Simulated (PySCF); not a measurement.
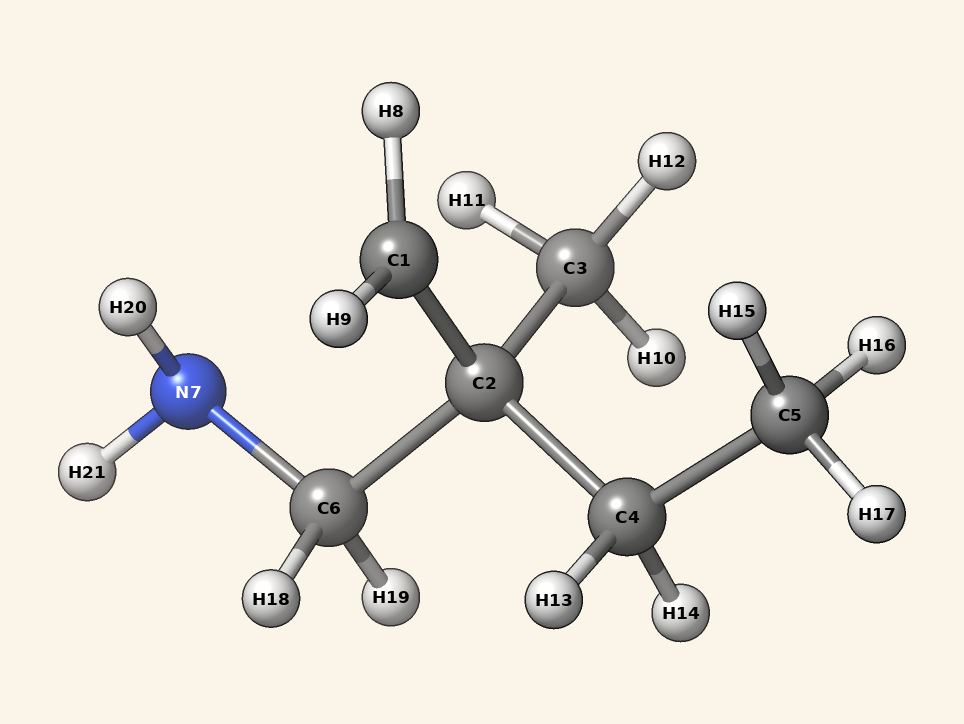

Charge 0, doublet. The computed structure is the end point of a GFN2-xTB optimisation. No frequency run is at hand to confirm it as a minimum. Method: UKS B3LYP, pcH-1 on C H N, non-relativistic (PySCF 2.14.0).

Give the isotropic hyperfine couplings (Fermi-contact term alone) of C1, C2, C3, C4, C5, C6, N7, H8, H9, H10, H11, H12, H13, H14, H15, H16, H17, H18, H19, H20, H21.

| atom | isotope | a_iso (MHz) |
| --- | --- | --- |
| C1 | 13C | 87.5 |
| C2 | 13C | −30.7 |
| C3 | 13C | 1.9 |
| C4 | 13C | 42.2 |
| C5 | 13C | 4.3 |
| C6 | 13C | 59.1 |
| N7 | 14N | 0.0 |
| H8 | 1H | −64.3 |
| H9 | 1H | −61.8 |
| H10 | 1H | −2.0 |
| H11 | 1H | −1.4 |
| H12 | 1H | −1.6 |
| H13 | 1H | −2.6 |
| H14 | 1H | 3.7 |
| H15 | 1H | 0.8 |
| H16 | 1H | 0.7 |
| H17 | 1H | −1.0 |
| H18 | 1H | −3.6 |
| H19 | 1H | 6.6 |
| H20 | 1H | −3.0 |
| H21 | 1H | −1.8 |

The PySCF run behind this (21 atoms in its input) took 83 s on one thread of Intel Xeon at 2.6 GHz, with a peak memory of 1 GiB. The host was shared with other jobs.
